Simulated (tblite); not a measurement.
# Geometry relaxation, with input and output: C$_{37}$H$_{80}$Si$_{2}$ (part 1 of 2)

C$_{37}$H$_{80}$Si$_{2}$, SMILES C[Si](C)(C)CCCCCCCCCCCCCCCCCCCCCCCCCCCCCCC[Si](C)(C)C, computed with GFN2-xTB geometry optimisation, gas phase (tblite 0.8.0).

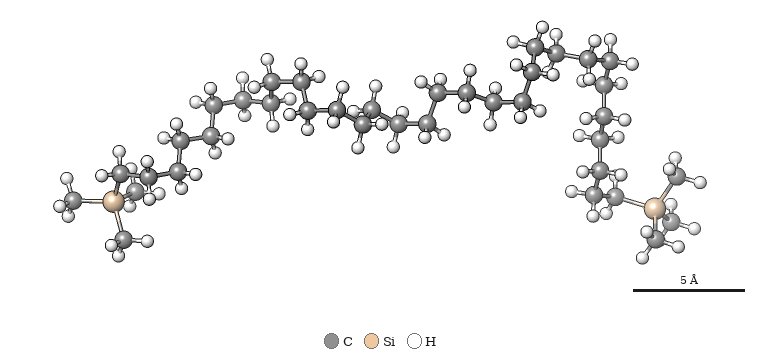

The starting structure (ball-and-stick view, seen at a tilt). Bond lengths as drawn: C–C 1.52 to 1.54 Å, C–H 1.09 to 1.11 Å and C–Si 1.87 to 1.91 Å.

## Input file
```
{"job": {"kind": "relax", "xc": "GFN2-xTB", "basis": "xTB"}, "charge": 0, "multiplicity": 1}
C    -12.036900    -5.932400    -1.502100
Si   -11.299200    -4.209100    -1.687400
C    -12.306100    -3.009100    -0.663800
C    -11.323700    -3.708600    -3.492000
C     -9.502500    -4.272000    -1.038200
C     -8.539700    -3.165300    -1.486100
C     -8.823300    -1.751200    -0.963900
C     -8.836100    -1.650200     0.567400
C     -9.022900    -0.205500     1.022000
C     -9.039600    -0.101100     2.550300
C     -9.320800     1.313800     3.060600
C     -8.325300     2.392200     2.624300
C     -6.888300     2.105800     3.066800
C     -5.924900     3.272600     2.801600
C     -5.779900     3.701700     1.339700
C     -5.331900     2.596700     0.378500
C     -4.017700     1.889000     0.727100
C     -2.810100     2.822300     0.749900
C     -1.497100     2.121100     1.112700
C     -1.004100     1.157100     0.028500
C      0.295000     0.441800     0.392300
C      1.508100     1.334800     0.673200
C      1.915600     2.212400    -0.507000
C      3.086300     3.143600    -0.230700
C      4.411700     2.442500     0.096800
C      4.685900     2.371300     1.603400
C      6.039300     1.723700     1.934500
C      6.083000     0.228200     1.604800
C      7.345800    -0.470100     2.120700
C      8.675900     0.079600     1.600100
C      8.807800     0.007700     0.072800
C     10.191100     0.460300    -0.385800
C     10.320500     0.385300    -1.910600
C     11.656600     0.920100    -2.438600
C     12.927700     0.244000    -1.925000
Si    13.255000    -1.564400    -2.426900
C     12.811400    -1.827300    -4.229500
C     12.265000    -2.731900    -1.345200
C     15.087300    -1.927000    -2.177300
H    -13.082000    -5.935500    -1.852400
H    -11.472700    -6.661800    -2.081100
H    -12.026200    -6.251000    -0.449200
H    -12.239200    -3.247000     0.396700
H    -13.362000    -3.052600    -0.959700
H    -11.971100    -1.977200    -0.802600
H    -10.929400    -2.699800    -3.620000
H    -10.714000    -4.397700    -4.086300
H    -12.345300    -3.728500    -3.873700
H     -9.523400    -4.347000     0.050900
H     -9.088000    -5.222600    -1.397400
H     -7.528500    -3.456400    -1.153300
H     -8.491100    -3.124900    -2.579800
H     -8.044300    -1.086800    -1.351500
H     -9.772200    -1.384200    -1.373400
H     -9.651300    -2.262900     0.978000
H     -7.900000    -2.044500     0.970600
H     -8.208100     0.401200     0.608500
H     -9.964300     0.197700     0.619500
H     -9.813500    -0.766300     2.950600
H     -8.086500    -0.462600     2.952500
H    -10.325700     1.618200     2.738400
H     -9.344500     1.284500     4.157200
H     -8.643000     3.349600     3.060100
H     -8.372900     2.522200     1.538700
H     -6.503900     1.209400     2.564300
H     -6.880200     1.891300     4.138800
H     -6.265200     4.146100     3.379100
H     -4.939800     3.011300     3.215800
H     -5.073200     4.526900     1.286500
H     -6.733400     4.101000     0.987200
H     -5.235500     3.032300    -0.625200
H     -6.122900     1.837800     0.294700
H     -3.857200     1.101800    -0.018300
H     -4.112400     1.382000     1.692800
H     -2.969100     3.612100     1.493000
H     -2.697800     3.323900    -0.220200
H     -1.615900     1.582900     2.060400
H     -0.740100     2.897800     1.279600
H     -0.889600     1.688500    -0.926100
H     -1.766400     0.379500    -0.148500
H      0.116800    -0.187600     1.275000
H      0.546500    -0.253700    -0.422700
H      1.321200     1.956900     1.558500
H      2.339200     0.670900     0.933300
H      1.056300     2.838200    -0.816200
H      2.152200     1.575700    -1.370100
H      3.246700     3.745600    -1.135400
H      2.816500     3.858700     0.562000
H      4.424400     1.446100    -0.354700
H      5.227800     3.006000    -0.374700
H      3.894300     1.843600     2.125800
H      4.702400     3.390300     2.001200
H      6.831900     2.257000     1.403600
H      6.230100     1.852400     3.006500
H      5.213800    -0.263400     2.054300
H      6.000000     0.073600     0.523500
H      7.275000    -1.536300     1.871400
H      7.356400    -0.411900     3.216400
H      9.485000    -0.503900     2.054600
H      8.815900     1.110200     1.935000
H      8.629400    -1.025300    -0.264800
H      8.044300     0.642400    -0.393000
H     10.948700    -0.178500     0.090100
H     10.372600     1.490700    -0.050200
H      9.520900     0.976400    -2.352700
H     10.166900    -0.641800    -2.248800
H     11.714300     1.985600    -2.190600
H     11.630700     0.872800    -3.540800
H     12.984000     0.317100    -0.832400
H     13.784200     0.815500    -2.299800
H     13.051600    -2.845300    -4.540300
H     13.369300    -1.132100    -4.866600
H     11.737700    -1.667500    -4.399700
H     12.526600    -3.774800    -1.551400
H     12.461100    -2.540600    -0.284400
H     11.190500    -2.623700    -1.515600
H     15.370400    -1.775900    -1.128200
H     15.696800    -1.259000    -2.795500
H     15.314500    -2.958400    -2.450700
```

The first line tells a small driver script what to run in tblite; the rest is the geometry in Å.

Hardware: 4 CPU threads, shared host.

Launch command:
```bash
OMP_NUM_THREADS=4 python <driver script> task.json out
```

## Log
```
step      E/eV     max force
  0   -3360.75586    0.895
  1   -3360.85482    0.240
  2   -3360.88563    0.185
  3   -3360.91832    0.251
  4   -3360.94554    0.190
  5   -3360.96137    0.141
  6   -3360.97071    0.126
  7   -3360.97712    0.129
  8   -3360.98123    0.067
  9   -3360.98290    0.060
 10   -3360.98543    0.060
 11   -3360.98679    0.067
 12   -3360.98882    0.062
 13   -3360.99028    0.057
 14   -3360.99189    0.048
 15   -3360.99353    0.052
 16   -3360.99570    0.072
 17   -3360.99851    0.068
 18   -3361.00179    0.062
 19   -3361.00454    0.068
 20   -3361.00619    0.049
 21   -3361.00719    0.036
 22   -3361.00814    0.040
 23   -3361.00920    0.038
 24   -3361.01019    0.044
 25   -3361.01097    0.042
 26   -3361.01157    0.030
 27   -3361.01208    0.028
 28   -3361.01252    0.028
 29   -3361.01286    0.028
 30   -3361.01311    0.021
 31   -3361.01333    0.025
 32   -3361.01358    0.031
 33   -3361.01388    0.035
 34   -3361.01419    0.028
 35   -3361.01447    0.018
```

The GFN2-xTB geometry optimisation behind this (119 atoms in its input) took 5.2 s of wall time on 4 threads of AMD EPYC 9R45, with a peak memory of 0.2 GiB. The machine was shared with other jobs.
